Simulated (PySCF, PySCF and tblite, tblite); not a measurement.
# C₈H₁₂O: conformers and averaged spectra, part 3 of 3

PySCF and tblite. Atoms count from 0. The steps go on from the part before.

### Step 11. Shieldings, conformer 4: WP04/6-31G*

What the job is given:

```
{"job": {"xc": "WP04", "basis": "6-31G*", "kind": "nmr", "pop": false}, "charge": 0, "multiplicity": 1}
O      1.853473     0.488814    -1.723315
C      1.997298     0.210186    -0.568590
C      0.925871     0.139978     0.490443
C      0.755729    -1.331840     0.904699
C     -0.195878    -1.871170    -0.160375
C     -1.213799    -0.742948    -0.348912
C     -0.456593     0.536572    -0.008719
C     -1.180017     1.694647     0.614572
C     -0.661487     1.800091    -0.787717
H      2.999017    -0.057836    -0.167709
H      1.260116     0.754457     1.332064
H      0.288606    -1.381255     1.889159
H      1.702613    -1.870405     0.939534
H     -0.663906    -2.808889     0.135811
H      0.352927    -2.036539    -1.088631
H     -1.607711    -0.722174    -1.364418
H     -2.053391    -0.873624     0.337622
H     -0.683484     2.262512     1.388091
H     -2.246684     1.607770     0.759557
H     -1.372117     1.783511    -1.599729
H      0.190498     2.435086    -0.973908
```

The program printed:

```text
coarse grid: 17216 points
cycle   1  E = -396.5021923272  dE =  1.288e+00  |g| = 1.139e+00  |ddm| = 4.319e+00
cycle   2  E = -395.4938480416  dE =  1.008e+00  |g| = 2.422e+00  |ddm| = 4.003e+00
cycle   3  E = -396.7587692289  dE = -1.265e+00  |g| = 3.823e-01  |ddm| = 3.330e+00
cycle   4  E = -396.7908264564  dE = -3.206e-02  |g| = 1.458e-01  |ddm| = 5.235e-01
cycle   5  E = -396.7953929416  dE = -4.566e-03  |g| = 3.723e-02  |ddm| = 1.731e-01
cycle   6  E = -396.7956881100  dE = -2.952e-04  |g| = 1.292e-02  |ddm| = 4.542e-02
cycle   7  E = -396.7957273785  dE = -3.927e-05  |g| = 2.633e-03  |ddm| = 1.331e-02
cycle   8  E = -396.7957287404  dE = -1.362e-06  |g| = 8.114e-04  |ddm| = 3.048e-03
final grid: 165336 points
cycle   9  E = -396.6954480560  dE = -6.806e-05  |g| = 1.242e-02  |ddm| = 4.482e-02
cycle  10  E = -396.6953816143  dE =  6.644e-05  |g| = 2.152e-02  |ddm| = 3.300e-02
cycle  11  E = -396.6954831216  dE = -1.015e-04  |g| = 4.879e-03  |ddm| = 2.159e-02
cycle  12  E = -396.6954880797  dE = -4.958e-06  |g| = 4.316e-04  |ddm| = 4.284e-03
cycle  13  E = -396.6954881118  dE = -3.207e-08  |g| = 2.132e-04  |ddm| = 6.287e-04
cycle  14  E = -396.6954881223  dE = -1.056e-08  |g| = 4.333e-05  |ddm| = 2.292e-04
cycle  15  E = -396.6954881227  dE = -4.219e-10  |g| = 1.276e-05  |ddm| = 5.185e-05
converged SCF energy = -396.6954881227

GIAO shielding tensors (ppm)
atom      isotropic    diamagn.    paramagn.     s11        s22        s33       span
  0 O     -248.911     401.485    -650.396   -764.353   -353.991    371.610   1135.962
  1 C        0.044     251.326    -251.283    -87.958     -6.090     94.178    182.136
  2 C      126.369     251.727    -125.358     98.773    129.275    151.060     52.288
  3 C      154.988     248.599     -93.611    132.980    163.436    168.548     35.569
  4 C      157.325     248.282     -90.957    134.290    168.407    169.279     34.989
  5 C      149.053     249.303    -100.250    122.761    151.091    173.307     50.546
  6 C      162.661     241.522     -78.862    132.229    145.991    209.762     77.534
  7 C      168.769     258.536     -89.767    134.271    171.877    200.158     65.887
  8 C      170.148     257.728     -87.580    140.611    171.490    198.342     57.732
  9 H       23.174      27.302      -4.127     20.105     21.689     27.729      7.624
 10 H       30.368      32.616      -2.247     25.609     30.214     35.283      9.675
 11 H       30.612      31.507      -0.895     27.022     28.294     36.520      9.498
 12 H       30.769      30.678       0.092     26.867     28.489     36.952     10.085
 13 H       31.029      29.986       1.043     26.767     28.516     37.805     11.038
 14 H       31.027      31.958      -0.930     27.798     28.777     36.507      8.710
 15 H       30.892      32.084      -1.192     26.082     30.196     36.397     10.314
 16 H       30.909      32.174      -1.265     25.614     30.400     36.713     11.099
 17 H       32.193      32.774      -0.580     26.996     29.658     39.925     12.929
 18 H       32.231      32.216       0.016     27.200     29.702     39.792     12.592
 19 H       31.709      32.456      -0.747     26.932     28.920     39.276     12.343
 20 H       31.631      32.957      -1.326     27.021     29.093     38.778     11.757
```

Wall time 63 s (1 thread of Intel Xeon at 2.50GHz, shared host); peak memory 0.72 GiB.

This run: HOMO -8.06 eV, LUMO -2.54 eV; dipole 2.54 D.

### Step 12. Single-point energy, conformer 4: PBE0/def2-SVP

Changed since step 11:

```diff
@@ -1,2 +1,2 @@
-{"job": {"xc": "WP04", "basis": "6-31G*", "kind": "nmr", "pop": false}, "charge": 0, "multiplicity": 1}
+{"job": {"xc": "PBE0", "basis": "def2-SVP", "kind": "sp"}, "charge": 0, "multiplicity": 1}
 O      1.853473     0.488814    -1.723315
```

The program printed:

```text
coarse grid: 17216 points
cycle   1  E = -386.3260341053  dE =  1.401e+00  |g| = 7.851e-01  |ddm| = 4.844e+00
cycle   2  E = -385.9476017866  dE =  3.784e-01  |g| = 1.587e+00  |ddm| = 3.417e+00
cycle   3  E = -386.4579457761  dE = -5.103e-01  |g| = 1.564e-01  |ddm| = 2.622e+00
cycle   4  E = -386.4632329225  dE = -5.287e-03  |g| = 6.721e-02  |ddm| = 2.786e-01
cycle   5  E = -386.4642627990  dE = -1.030e-03  |g| = 1.474e-02  |ddm| = 1.055e-01
cycle   6  E = -386.4643073669  dE = -4.457e-05  |g| = 5.187e-03  |ddm| = 2.397e-02
cycle   7  E = -386.4643134594  dE = -6.093e-06  |g| = 9.861e-04  |ddm| = 7.170e-03
final grid: 165336 points
cycle   8  E = -386.5291070198  dE = -3.978e-05  |g| = 1.284e-02  |ddm| = 5.715e-02
cycle   9  E = -386.5290368451  dE =  7.017e-05  |g| = 2.266e-02  |ddm| = 4.124e-02
cycle  10  E = -386.5291429568  dE = -1.061e-04  |g| = 3.006e-03  |ddm| = 2.895e-02
cycle  11  E = -386.5291449868  dE = -2.030e-06  |g| = 2.311e-04  |ddm| = 3.505e-03
cycle  12  E = -386.5291449948  dE = -8.014e-09  |g| = 1.386e-04  |ddm| = 5.327e-04
cycle  13  E = -386.5291449992  dE = -4.408e-09  |g| = 2.600e-05  |ddm| = 2.032e-04
cycle  14  E = -386.5291449993  dE = -1.532e-10  |g| = 6.412e-06  |ddm| = 4.197e-05
converged SCF energy = -386.5291449993
```

It took 42 s on 1 thread of Intel Xeon at 2.50GHz, shared host; peak memory 0.67 GiB.

This run: HOMO -7.05 eV, LUMO -0.41 eV; dipole 2.42 D.

### Step 13. Shieldings, conformer 5: WP04/6-31G*

What the job is given:

```
{"job": {"xc": "WP04", "basis": "6-31G*", "kind": "nmr", "pop": false}, "charge": 0, "multiplicity": 1}
O     -0.377067     2.447669    -1.117935
C      0.176168     2.183285    -0.089835
C      0.244450     0.836414     0.580265
C      1.703401     0.323964     0.444776
C      1.576303    -1.118727    -0.048352
C      0.308250    -1.098089    -0.898117
C     -0.622943    -0.232113    -0.074156
C     -1.754230    -0.853851     0.690998
C     -2.036890     0.032224    -0.485916
H      0.752482     2.956888     0.462323
H     -0.019047     0.972265     1.633235
H      2.247502     0.395060     1.384987
H      2.234750     0.921034    -0.299542
H      1.434153    -1.790592     0.799635
H      2.456146    -1.441022    -0.602947
H      0.505423    -0.620425    -1.860636
H     -0.095986    -2.092754    -1.078775
H     -1.979378    -0.476183     1.677873
H     -1.922660    -1.915255     0.585895
H     -2.386991    -0.423547    -1.399362
H     -2.452755     1.010700    -0.304887
```

The program printed:

```text
coarse grid: 17216 points
cycle   1  E = -396.5041246948  dE =  1.286e+00  |g| = 1.139e+00  |ddm| = 4.319e+00
cycle   2  E = -395.5039936622  dE =  1.000e+00  |g| = 2.416e+00  |ddm| = 4.001e+00
cycle   3  E = -396.7600761377  dE = -1.256e+00  |g| = 3.807e-01  |ddm| = 3.322e+00
cycle   4  E = -396.7919912002  dE = -3.192e-02  |g| = 1.442e-01  |ddm| = 5.217e-01
cycle   5  E = -396.7964565561  dE = -4.465e-03  |g| = 3.832e-02  |ddm| = 1.732e-01
cycle   6  E = -396.7967749109  dE = -3.184e-04  |g| = 1.248e-02  |ddm| = 4.589e-02
cycle   7  E = -396.7968114132  dE = -3.650e-05  |g| = 2.671e-03  |ddm| = 1.309e-02
cycle   8  E = -396.7968128345  dE = -1.421e-06  |g| = 8.563e-04  |ddm| = 3.171e-03
final grid: 165336 points
cycle   9  E = -396.6956612797  dE = -5.743e-05  |g| = 1.243e-02  |ddm| = 4.218e-02
cycle  10  E = -396.6955892404  dE =  7.204e-05  |g| = 2.216e-02  |ddm| = 3.363e-02
cycle  11  E = -396.6956960966  dE = -1.069e-04  |g| = 4.758e-03  |ddm| = 2.203e-02
cycle  12  E = -396.6957008685  dE = -4.772e-06  |g| = 4.233e-04  |ddm| = 4.279e-03
cycle  13  E = -396.6957009003  dE = -3.178e-08  |g| = 2.064e-04  |ddm| = 6.113e-04
cycle  14  E = -396.6957009102  dE = -9.939e-09  |g| = 3.853e-05  |ddm| = 2.153e-04
cycle  15  E = -396.6957009105  dE = -3.162e-10  |g| = 1.370e-05  |ddm| = 5.065e-05
converged SCF energy = -396.6957009105

GIAO shielding tensors (ppm)
atom      isotropic    diamagn.    paramagn.     s11        s22        s33       span
  0 O     -226.604     400.586    -627.190   -727.487   -332.672    380.346   1107.834
  1 C        1.676     251.175    -249.498    -87.046     -6.121     98.195    185.241
  2 C      129.342     251.620    -122.278    102.411    128.348    157.266     54.855
  3 C      156.006     248.446     -92.440    130.234    167.105    170.678     40.444
  4 C      155.973     247.360     -91.387    134.913    164.364    168.642     33.730
  5 C      148.151     250.101    -101.950    123.895    153.263    167.295     43.399
  6 C      160.096     241.380     -81.284    129.524    143.939    206.826     77.302
  7 C      168.447     258.390     -89.943    131.518    172.491    201.331     69.812
  8 C      174.635     258.421     -83.785    147.578    174.855    201.474     53.897
  9 H       23.198      26.813      -3.615     20.227     21.617     27.750      7.522
 10 H       30.205      33.070      -2.865     24.977     30.149     35.490     10.513
 11 H       30.552      30.466       0.086     26.441     28.274     36.941     10.500
 12 H       31.082      31.596      -0.514     27.098     29.645     36.502      9.405
 13 H       30.762      31.436      -0.674     26.965     28.777     36.543      9.579
 14 H       30.892      29.836       1.056     26.698     28.325     37.654     10.956
 15 H       30.591      32.809      -2.218     26.115     29.479     36.177     10.062
 16 H       31.498      32.021      -0.522     26.927     30.160     37.408     10.481
 17 H       32.347      33.035      -0.689     27.315     29.637     40.088     12.773
 18 H       32.134      32.503      -0.369     27.223     29.483     39.695     12.472
 19 H       31.775      32.270      -0.494     26.665     28.992     39.668     13.003
 20 H       31.681      32.967      -1.286     27.005     29.158     38.879     11.874
```

It took 62 s on 1 thread of Intel Xeon at 2.50GHz, shared host; peak memory 0.83 GiB.

In short: HOMO -8.03 eV, LUMO -2.45 eV; dipole 2.66 D.

### Step 14. Single-point energy, conformer 5: PBE0/def2-SVP

Changed since step 13:

```diff
@@ -1,2 +1,2 @@
-{"job": {"xc": "WP04", "basis": "6-31G*", "kind": "nmr", "pop": false}, "charge": 0, "multiplicity": 1}
+{"job": {"xc": "PBE0", "basis": "def2-SVP", "kind": "sp"}, "charge": 0, "multiplicity": 1}
 O     -0.377067     2.447669    -1.117935
```

The program printed:

```text
coarse grid: 17216 points
cycle   1  E = -386.3264956007  dE =  1.400e+00  |g| = 7.860e-01  |ddm| = 4.879e+00
cycle   2  E = -385.9476757720  dE =  3.788e-01  |g| = 1.588e+00  |ddm| = 3.443e+00
cycle   3  E = -386.4584797693  dE = -5.108e-01  |g| = 1.552e-01  |ddm| = 2.645e+00
cycle   4  E = -386.4636811072  dE = -5.201e-03  |g| = 6.733e-02  |ddm| = 2.790e-01
cycle   5  E = -386.4647181440  dE = -1.037e-03  |g| = 1.521e-02  |ddm| = 1.059e-01
cycle   6  E = -386.4647665459  dE = -4.840e-05  |g| = 5.072e-03  |ddm| = 2.405e-02
cycle   7  E = -386.4647723418  dE = -5.796e-06  |g| = 1.012e-03  |ddm| = 7.231e-03
final grid: 165336 points
cycle   8  E = -386.5289026761  dE = -3.446e-05  |g| = 1.295e-02  |ddm| = 5.173e-02
cycle   9  E = -386.5288291358  dE =  7.354e-05  |g| = 2.307e-02  |ddm| = 4.234e-02
cycle  10  E = -386.5289387444  dE = -1.096e-04  |g| = 2.897e-03  |ddm| = 2.940e-02
cycle  11  E = -386.5289406475  dE = -1.903e-06  |g| = 2.263e-04  |ddm| = 3.393e-03
cycle  12  E = -386.5289406556  dE = -8.135e-09  |g| = 1.352e-04  |ddm| = 5.484e-04
cycle  13  E = -386.5289406598  dE = -4.210e-09  |g| = 2.371e-05  |ddm| = 1.912e-04
cycle  14  E = -386.5289406599  dE = -1.291e-10  |g| = 7.073e-06  |ddm| = 4.293e-05
converged SCF energy = -386.5289406599
```

Run time: 38 s. Hardware: 1 thread of Intel Xeon at 2.50GHz, shared host; peak memory 0.65 GiB.

In short: HOMO -7.02 eV, LUMO -0.29 eV; dipole 2.53 D.

### Step 15. Averages: properties at WP04/6-31G*

What the job is given:

```
{"job": {"study": "conf", "smiles": "O=C[C@@H]1CCCC12CC2", "search": {"seed": 6973, "n_embed": 90, "ff_keep": 18, "window": 3.0, "nmax": 10, "temps": [180, 230, 298.15, 330, 400], "t_ref": 298.15, "order": 0.002}, "level": {"nmr": {"xc": "WP04", "basis": "6-31G*"}, "sp": {"xc": "PBE0", "basis": "def2-SVP"}}, "kind": "conf"}, "charge": 0, "multiplicity": 1}
O      0.330172     3.179519    -0.253082
C      0.465321     2.033743    -0.578390
C      0.511996     0.857288     0.351659
C      1.804309     0.045143     0.147440
C      1.373385    -1.412132     0.303480
C      0.010992    -1.441514    -0.382616
C     -0.623214    -0.125948     0.035929
C     -1.872825    -0.107582     0.862927
C     -1.916875     0.335855    -0.568853
H      0.563409     1.748723    -1.646019
H      0.433421     1.216765     1.381352
H      2.580033     0.334403     0.853899
H      2.185249     0.207433    -0.863485
H      1.260634    -1.656016     1.360744
H      2.086998    -2.104703    -0.139840
H      0.139150    -1.469261    -1.467832
H     -0.591777    -2.299282    -0.087543
H     -1.971648     0.647412     1.628408
H     -2.329865    -1.051121     1.121418
H     -2.396176    -0.309790    -1.289885
H     -2.051610     1.388007    -0.770184
```

The program printed:

```text
conformer  sym    E(xTB)   E(DFT)   G(298.15 K)  weight  dipole/D
    1     C1      0.000    0.000    0.000   0.3903    2.978
    2     C1      1.037    0.427    0.165   0.2957    2.518
    3     C1      1.289    1.113    0.727   0.1145    2.561
    4     C1      1.413    0.906    0.740   0.1119    2.416
    5     C1      1.795    1.123    0.886   0.0875    2.534

mean shielding (ppm) by class
class atoms           180 K      230 K   298.15 K      330 K      400 K
  0 O  0           -242.586   -242.793   -242.843    -242.83   -242.774
  1 C  1             -1.262      -1.26     -1.214     -1.189     -1.139
  2 C  2            129.808    129.727    129.677    129.666    129.656
  3 C  3            154.905    155.005    155.098    155.131    155.186
  4 C  4            156.361    156.463    156.551    156.579    156.624
  5 C  5            147.651    147.748     147.81    147.825    147.843
  6 C  6            160.149    160.184    160.206     160.21    160.213
  7 C  7            168.471    168.392    168.331    168.312    168.283
  8 C  8            175.248    175.031    174.829     174.76    174.649
  9 H  9             23.215     23.201     23.191     23.188     23.185
 10 H  10            30.403     30.396     30.379     30.371     30.356
 11 H  11             30.79     30.798     30.803     30.805     30.808
 12 H  12            30.514     30.497     30.487     30.484      30.48
 13 H  13            30.861     30.873     30.882     30.884     30.888
 14 H  14            30.913     30.921     30.928      30.93     30.933
 15 H  15            30.736     30.745     30.749     30.749     30.749
 16 H  16            31.155      31.15     31.151     31.152     31.156
 17 H  17            32.101     32.098     32.097     32.097     32.097
 18 H  18            32.002     32.007     32.009      32.01     32.011
 19 H  19            31.992     31.983     31.977     31.975     31.973
 20 H  20            31.741     31.719     31.704       31.7     31.693
```

The search (ETKDG and KDG, MMFF94s, GFN2-xTB) embedded 90 structures, kept 6 distinct ones after the force field and 5 after xTB; 5 were carried on (window 3.0 kcal/mol at the search's own energies). Energies: PBE0/def2-SVP with D3(BJ).

The conformers at 298 K:

```tsv
no.	group	mirror pair	ΔE xTB	ΔE DFT	ΔG	weight (%)	μ (D)	O0–C1–C2–C3 (°)	A, B, C (GHz)
1	C1	no	0.00	0.00	0.00	39.0	2.98	-124	2.16, 1.62, 1.07
2	C1	no	1.04	0.43	0.17	29.6	2.52	-22	2.44, 1.49, 1.14
3	C1	no	1.29	1.11	0.73	11.5	2.56	15	2.09, 1.72, 1.12
4	C1	no	1.41	0.91	0.74	11.2	2.42	112	2.04, 1.82, 1.28
5	C1	no	1.79	1.12	0.89	8.8	2.53	109	2.00, 1.84, 1.21
```

Energies in kcal/mol. ΔG holds xTB vibrations and rotation, symmetry numbers and mirror pairs.

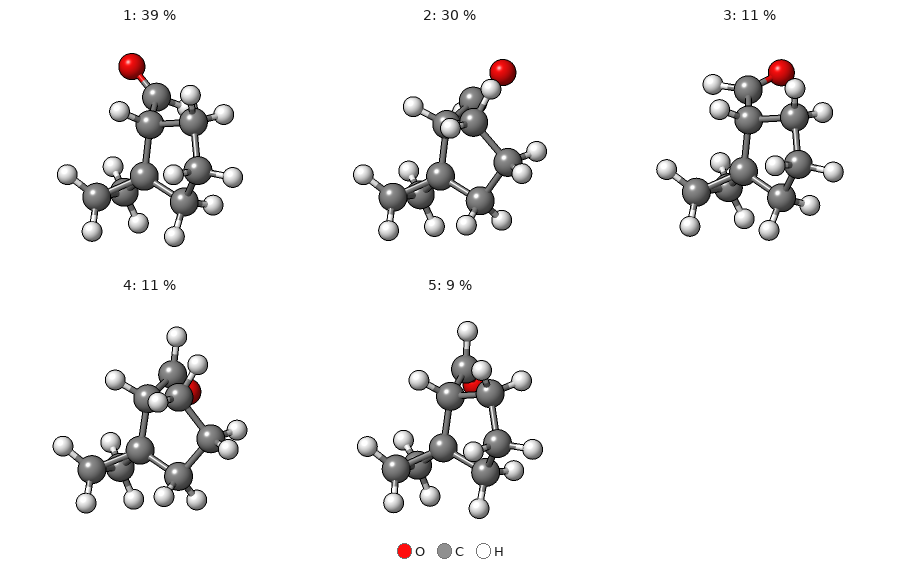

Conformers, most populated first.

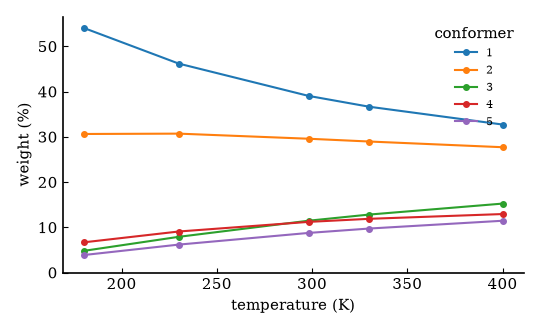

Weights against temperature.

How the weights hang on the way they are made:

```tsv
scheme	1	2	3	4	5	mean μ (D)
DFT free energy	39	30	11	11	9	2.69
DFT energy, symmetry counted	50	24	8	11	7	2.74
DFT energy alone	50	24	8	11	7	2.74
xTB energy, symmetry counted	70	12	8	6	3	2.84
xTB free energy	59	16	13	7	4	2.79
lowest conformer only	100	0	0	0	0	2.98
equal weights	20	20	20	20	20	2.60
conformers found from three starts alone	77	0	23	0	0	2.88
```

Shifts against references run at the same level (¹³C TMS 186.1, ¹H TMS 32.67, ¹⁷O H2O 314.5 ppm of shielding), by class of atoms, at 298 K:

```tsv
atoms	environment	no. 1	no. 2	no. 3	average
C1	aldehyde carbonyl carbon	186.2	190.1	187.4	187.3
C2	sp3 CH α to a carbonyl	55.6	57.0	54.2	56.4
C5	sp3 CH2 in a ring	39.5	36.8	39.5	38.3
C3	sp3 CH2 in a ring	31.7	30.5	30.3	31.0
C4	sp3 CH2 in a ring	30.4	28.8	28.7	29.5
C6	three-membered-ring carbon	26.1	25.9	27.2	25.9
C7	three-membered-ring carbon	16.8	19.0	18.3	17.8
C8	three-membered-ring carbon	10.1	10.8	11.6	11.3
H9	hydrogen on an aldehyde carbonyl carbon	9.29	9.72	9.46	9.48
H10	hydrogen on an sp3 CH α to a carbonyl	2.45	1.82	2.80	2.29
H12	hydrogen on an sp3 CH2 in a ring	1.90	2.65	2.66	2.18
H15	hydrogen on an sp3 CH2 in a ring	2.07	1.69	2.01	1.92
H11	hydrogen on an sp3 CH2 in a ring	1.98	1.67	1.58	1.87
H13	hydrogen on an sp3 CH2 in a ring	1.92	1.65	1.75	1.79
H14	hydrogen on an sp3 CH2 in a ring	1.82	1.68	1.72	1.74
H16	hydrogen on an sp3 CH2 in a ring	1.41	1.70	1.44	1.52
H20	hydrogen on a three-membered-ring carbon	0.71	1.29	0.92	0.96
H19	hydrogen on a three-membered-ring carbon	0.61	0.75	0.41	0.69
H18	hydrogen on a three-membered-ring carbon	0.69	0.65	0.87	0.66
H17	hydrogen on a three-membered-ring carbon	0.52	0.68	0.77	0.57
O0	aldehyde oxygen	553.1	564.0	560.6	557.3
```

Effective distances for nuclear Overhauser effects, ⟨r⁻⁶⟩^(−1/6) over all pairs of two classes (Å): H11···H12 1.77; H13···H14 1.77; H15···H16 1.77; H17···H18 1.81; H19···H20 1.81; H10···H11 2.40; H13···H16 2.41; H14···H15 2.41.

### Step 16. Results

What follows sums up all 3 parts.

```
                         quantity                                                                       value
                       conformers                         5; the first in weight is no. 1 (C1), 39 % at 298 K
          root-mean-square dipole                                                                      2.70 D
averaged ¹³C shifts (WP04/6-31G*)                         187.3, 56.4, 38.3, 31.0, 29.5, 25.9, 17.8, 11.3 ppm
 averaged ¹H shifts (WP04/6-31G*)  9.48, 2.29, 2.18, 1.92, 1.87, 1.79, 1.74, 1.52, 0.96, 0.69, 0.66, 0.57 ppm
```

What this shows: Conformer 1 leads with 39 % at 298 K, and its share goes from 54 % at 180 K to 33 % at 400 K. Among conformers over 5 %, H12 differs by 1.07 ppm, while the average moves by 0.03 ppm from 180 to 400 K.
